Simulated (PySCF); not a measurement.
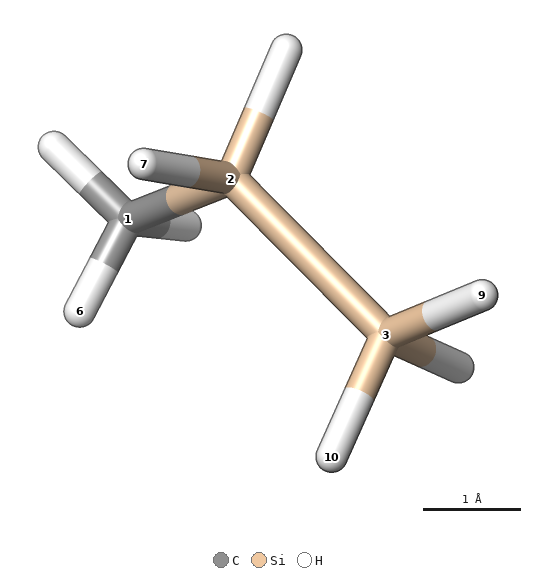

The input geometry (stick view, seen at a tilt; atoms are numbered from 1 in the order of the input).

## Geometry relaxation, with input and output: CH₈Si₂

- system: CH₈Si₂, SMILES C[SiH2][SiH3]
- method: PBE0-D3(BJ)/def2-SVPD geometry optimisation, gas phase (PySCF 2.14.0)

What the program printed:
```
step   0  E = -621.39372559  max force = 0.016465
step   1  E = -621.39705095  max force = 0.001726
step   2  E = -621.39713811  max force = 0.000896
step   3  E = -621.39715701  max force = 0.000166
step   4  E = -621.39716501  max force = 0.000376
optimisation converged
```

Trajectory as extended XYZ (Å, eV, eV/Å), 5 frames, from step=0 to step=4:
```
11
Properties=species:S:1:pos:R:3:forces:R:3 step=0 energy=-16908.98454
C    -1.0649   -0.6915   -1.1709    0.2782   0.1986   0.4467
Si   -0.6017   -0.1778    0.6006   -0.4672  -0.3523  -0.8467
Si    1.4894    0.8043    0.6548    0.0945   0.0660   0.1237
H    -2.0424   -1.1637   -1.2079   -0.4338  -0.1938   0.0989
H    -1.0908    0.1670   -1.8367    0.0081   0.3942  -0.2572
H    -0.3451   -1.3973   -1.5766    0.3341  -0.3064  -0.1557
H    -0.6806   -1.3841    1.4397    0.1705  -0.3564   0.3675
H    -1.6672    0.7130    1.0876   -0.1966   0.4481   0.2239
H     1.7735    1.4355    1.9460    0.0201   0.2243   0.5749
H     2.5726   -0.1567    0.4220    0.3066  -0.5060  -0.1212
H     1.6571    1.8514   -0.3586   -0.1145   0.3836  -0.4549
11
Properties=species:S:1:pos:R:3:forces:R:3 step=1 energy=-16909.07502
C    -1.0370   -0.7287   -1.2154   -0.0576  -0.0148  -0.0313
Si   -0.6483   -0.2068    0.5554    0.0596   0.0190   0.0876
Si    1.4639    0.8087    0.7074   -0.0286  -0.0328  -0.0887
H    -2.0244   -1.2139   -1.2665    0.0363   0.0186   0.0014
H    -1.0525    0.1397   -1.8912    0.0046  -0.0012   0.0321
H    -0.2918   -1.4404   -1.6012    0.0039   0.0129   0.0441
H    -0.6614   -1.3973    1.4664   -0.0363   0.0145  -0.0271
H    -1.6755    0.7618    1.0589   -0.0156  -0.0374  -0.0386
H     1.7095    1.4199    2.0491   -0.0214  -0.0153   0.0045
H     2.5295   -0.2096    0.4454    0.0173   0.0339  -0.0062
H     1.5711    1.8816   -0.3318    0.0379   0.0026   0.0222
11
Properties=species:S:1:pos:R:3:forces:R:3 step=2 energy=-16909.07740
C    -1.0369   -0.7278   -1.2108   -0.0278  -0.0135  -0.0288
Si   -0.6494   -0.2069    0.5579    0.0360   0.0161   0.0461
Si    1.4642    0.8067    0.6996   -0.0145  -0.0134  -0.0377
H    -2.0232   -1.2122   -1.2651    0.0061   0.0019  -0.0034
H    -1.0483    0.1419   -1.8840    0.0056   0.0018   0.0060
H    -0.2886   -1.4393   -1.5892    0.0061   0.0007   0.0085
H    -0.6716   -1.3988    1.4643   -0.0129   0.0035   0.0023
H    -1.6831    0.7573    1.0520   -0.0088  -0.0044  -0.0083
H     1.7029    1.4103    2.0456   -0.0071  -0.0070   0.0121
H     2.5367   -0.2032    0.4363    0.0065   0.0109  -0.0067
H     1.5801    1.8869   -0.3303    0.0108   0.0034   0.0098
11
Properties=species:S:1:pos:R:3:forces:R:3 step=3 energy=-16909.07791
C    -1.0372   -0.7288   -1.2098   -0.0040  -0.0071   0.0012
Si   -0.6497   -0.2056    0.5597    0.0031  -0.0006  -0.0052
Si    1.4643    0.8057    0.6954    0.0002   0.0011  -0.0011
H    -2.0234   -1.2121   -1.2668   -0.0020  -0.0010  -0.0019
H    -1.0444    0.1408   -1.8828    0.0039   0.0014  -0.0019
H    -0.2873   -1.4413   -1.5832    0.0022  -0.0006  -0.0021
H    -0.6776   -1.3969    1.4665   -0.0004   0.0035   0.0085
H    -1.6857    0.7581    1.0494    0.0006   0.0050  -0.0008
H     1.6997    1.4001    2.0467    0.0006  -0.0062   0.0048
H     2.5404   -0.1986    0.4268   -0.0006   0.0001  -0.0056
H     1.5839    1.8936   -0.3255   -0.0036   0.0042   0.0041
11
Properties=species:S:1:pos:R:3:forces:R:3 step=4 energy=-16909.07813
C    -1.0371   -0.7304   -1.2098    0.0057  -0.0035   0.0115
Si   -0.6501   -0.2042    0.5596   -0.0093  -0.0072  -0.0194
Si    1.4642    0.8055    0.6942    0.0053   0.0056   0.0114
H    -2.0238   -1.2124   -1.2683   -0.0032  -0.0005  -0.0010
H    -1.0408    0.1383   -1.8840    0.0014   0.0004  -0.0037
H    -0.2870   -1.4444   -1.5800   -0.0003  -0.0010  -0.0039
H    -0.6807   -1.3936    1.4688    0.0031   0.0034   0.0082
H    -1.6857    0.7613    1.0470    0.0029   0.0065  -0.0012
H     1.6996    1.3906    2.0497    0.0037  -0.0057   0.0007
H     2.5410   -0.1960    0.4182   -0.0024  -0.0025  -0.0053
H     1.5834    1.9004   -0.3191   -0.0070   0.0044   0.0025
```

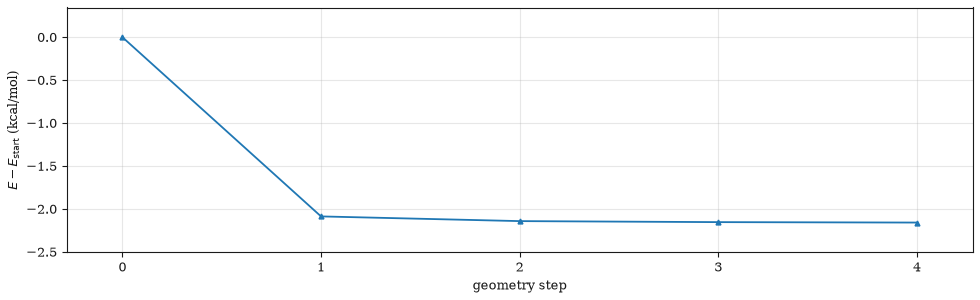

Progress of the relaxation, step by step (steps are counted from 0).

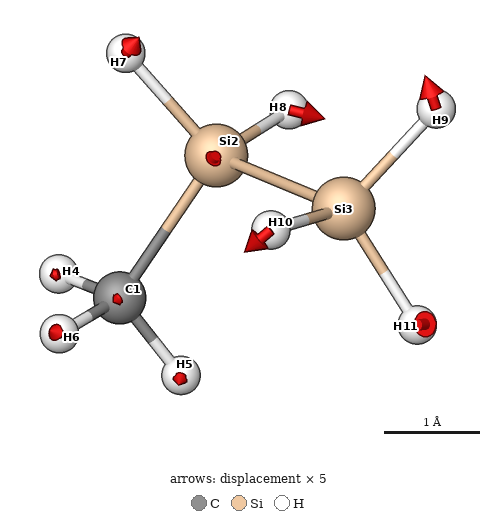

The starting structure with the displacements as red arrows, magnified 5 times (ball-and-stick view, seen at a tilt). The two geometries are laid on each other by the best rigid fit. After 4 geometry steps the energy has fallen by 2.16 kcal/mol. The largest force component goes from 0.85 to 0.019 eV/Å. H8 moves most after the best rigid fit: 0.080 Å. Largest moves by element: H 0.080 Å, Si 0.036 Å, C 0.019 Å. Among the contacts that change: Si2–Si3 2.311 → 2.347 Å, Si2–H7 1.472 → 1.497 Å, C1–Si2 1.902 → 1.886 Å, C1–H4 1.086 → 1.100 Å. Among the angles that change: Si3–Si2–H7 112.6° → 109.0°, C1–Si2–H7 107.3° → 110.1°, Si2–Si3–H10 112.7° → 110.5°. (Atoms are counted from 1 in the order of the input.)

The run was set up as follows.

The input:
```
{"job": {"xc": "PBE0", "basis": "def2-SVPD", "d3": "d3bj", "grid": 2, "kind": "geom"}, "charge": 0, "multiplicity": 1}
C     -1.064910    -0.691548    -1.170898
Si    -0.601687    -0.177826     0.600576
Si     1.489386     0.804269     0.654791
H     -2.042360    -1.163743    -1.207885
H     -1.090788     0.166975    -1.836684
H     -0.345115    -1.397272    -1.576565
H     -0.680626    -1.384089     1.439685
H     -1.667166     0.713004     1.087560
H      1.773465     1.435490     1.946004
H      2.572648    -0.156654     0.422006
H      1.657154     1.851392    -0.358589
```

The first line tells a small driver script what to run in PySCF; the rest is the geometry in Å.

Launched with:
```bash
OMP_NUM_THREADS=1 python <driver script> task.json out
```

Summary:

| quantity | value |
| --- | --- |
| outcome | converged |
| total energy | −621.397165 hartree |
| dipole moment | 0.88 D |
| point group | C1 |
| hardware | 1 CPU thread, shared host |
| wall time | 27 s |
| peak memory | 0.55 GiB |

Hardware used: one thread of Intel Xeon Platinum 8488C. The machine was shared with other jobs.
